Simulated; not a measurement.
## Electronic structure of C2OSi (charge −1, doublet) in real space

The calculation's input:

```
crystal:
  periodic: [false, false, false]
  atoms:
    - {symbol: C, position_ang: [-0.008529, 0.504224, 0.331516]}
    - {symbol: C, position_ang: [0.771725, 0.162234, 1.267518]}
    - {symbol: O, position_ang: [-1.826256, 1.222431, -2.004613]}
    - {symbol: Si, position_ang: [-1.263240, 1.372531, -0.551352]}
basis:
  gaussian: {orbitals: def2-TZVPD}
output: {forces: true, orbitals: {seedname: orbitals}}
total_charge: -1
magnetization: {spin_polarized: true, initial_magnetization: 1}
hamiltonian: {xc: pbe0}
```

Run with:

```sh
dft run input.yaml --threads 1 --pin off --max-ram 2610MiB --events-out events.jsonl --progress --plain --runs-dir runs
```

Geometry: PBE0-D3(BJ)/def2-SVPD.

All numbers below come from isolated molecule in a Gaussian basis; Kohn-Sham density functional theory, functional PBE0.

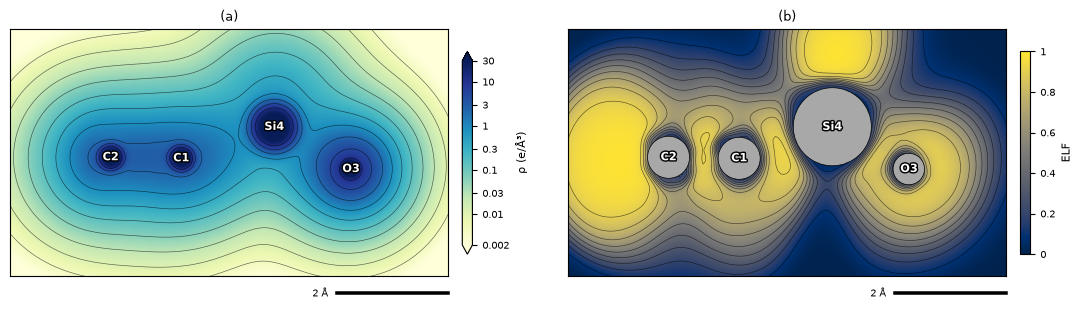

Figure 1. (a) total electron density; (b) ELF on the molecular plane. Grey discs cover the atomic cores in the ELF map.

What do the fields say about this system?

- Atoms in the plane: C, O and Si.
- C–C (1.27 Å): the density is about 2.7 e/Å³ at the midpoint; the ELF peaks at about 0.90 between the atoms (a multiple bond).
- Si–O (1.57 Å): ρ is about 1.4 e/Å³ halfway; the ELF peaks at about 0.85 between the atoms (a polar covalent bond).
- C–Si (1.76 Å): the density is about 1 e/Å³ at the midpoint; the ELF peaks at about 0.90 between the atoms: localised, covalent bonding.
- The ELF also peaks beside O3, C2 and Si4, away from the bonds: non-bonding electrons, paired or unpaired.

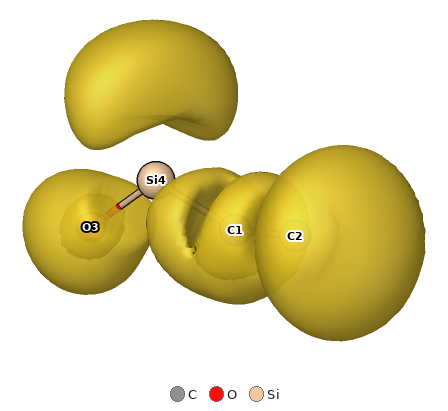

Figure 2. Isosurface of the electron localisation function at 0.75 (yellow), seen at an oblique angle. Core shells and regions of very low density are left out.

Where are the electrons localised?

The ELF exceeds this value in one region on C in which the atom's valence shell and bonds are merged, one region on O in which the atom's valence shell and bonds are merged, one lobe on C, pointing away from the bonds (non-bonding electrons) and one lobe on Si, pointing away from the bonds (non-bonding electrons).

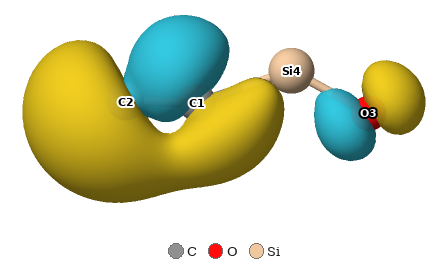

Figure 3. The HOMO (β) at ±0.08 Å⁻³ᐟ² (yellow and cyan are the two phases), seen across its widest extent.

What is the character of this orbital?

By Hirshfeld shares it lies mainly on C2 (about 65 %), C1 (about 25 %) and O3 (about 5 %); it is symmetric in the molecular plane (an in-plane orbital: σ, lone-pair or in-plane π type). Its energy is −2.63 eV.

Run time: the run behind this (4 atoms in its input) took 8.4 s (wall time) on one thread of Arm Neoverse V1. The host was shared, and the program was a development build.
